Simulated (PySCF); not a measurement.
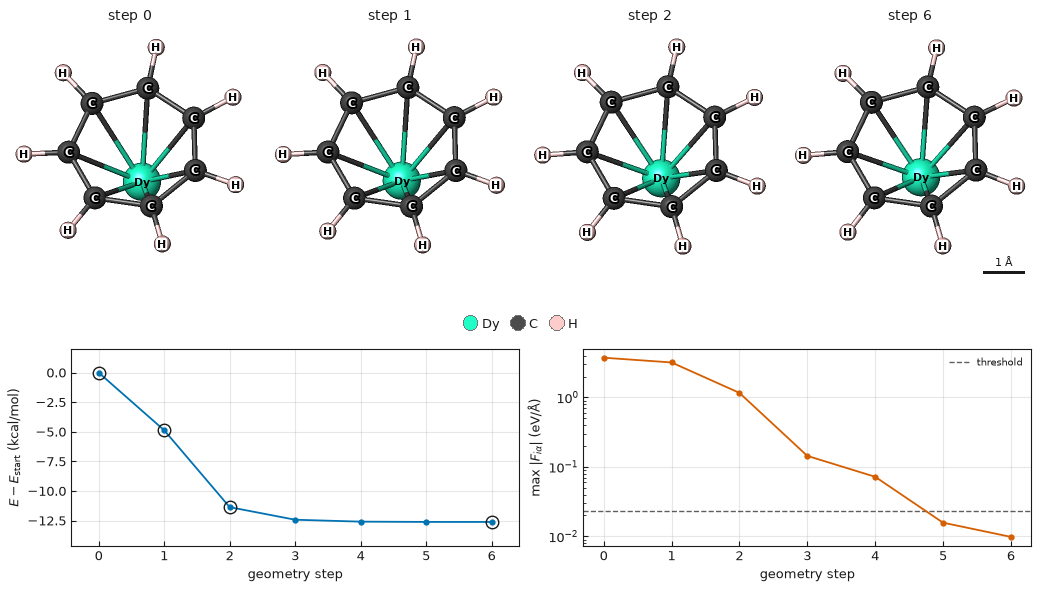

Frames of a relaxation of C7H7Dy, marked on the history of the run. Style: ball-and-stick. Shown at a tilt.

Level of theory: RKS PBE0, Dy lcecp-1-SVP with ECP55, C def2-SVP, H def2-SVP; non-relativistic Hamiltonian with scalar-relativistic core potentials; density fitting in PySCF. Set-up: symmetry kept (C7v).

### What happens along the run?

The Dy atom moves most after the best rigid fit: 0.26 Å. By element the largest moves are Dy 0.26 Å, H 0.08 Å, C 0.04 Å. Some distances before and after: C–Dy 2.567 → 2.408 Å, C–C 1.414 → 1.431 Å. Over 6 geometry steps the energy falls by 12.6 kcal/mol. The largest force component goes from 3.7 to 0.0098 eV/Å. The run took 60 s on 4 threads of Arm Neoverse V2 (shared host), peak memory 2.2 GiB. From step 0 to 1: the Dy atom moves most (0.06 Å), energy −4.86 kcal/mol. From step 1 to 2: the Dy atom moves most (0.14 Å), energy −6.49 kcal/mol. From step 2 to 6: the Dy atom moves most (0.06 Å), energy −1.25 kcal/mol.

```json
{"step": "0", "E − E(0), kcal/mol": "0.00", "largest force component, eV/Å": "3.7284"}
{"step": "1", "E − E(0), kcal/mol": "-4.86", "largest force component, eV/Å": "3.1859"}
{"step": "2", "E − E(0), kcal/mol": "-11.36", "largest force component, eV/Å": "1.1634"}
{"step": "3", "E − E(0), kcal/mol": "-12.42", "largest force component, eV/Å": "0.1442"}
{"step": "4", "E − E(0), kcal/mol": "-12.58", "largest force component, eV/Å": "0.0722"}
{"step": "5", "E − E(0), kcal/mol": "-12.61", "largest force component, eV/Å": "0.0158"}
{"step": "6", "E − E(0), kcal/mol": "-12.61", "largest force component, eV/Å": "0.0098"}
```
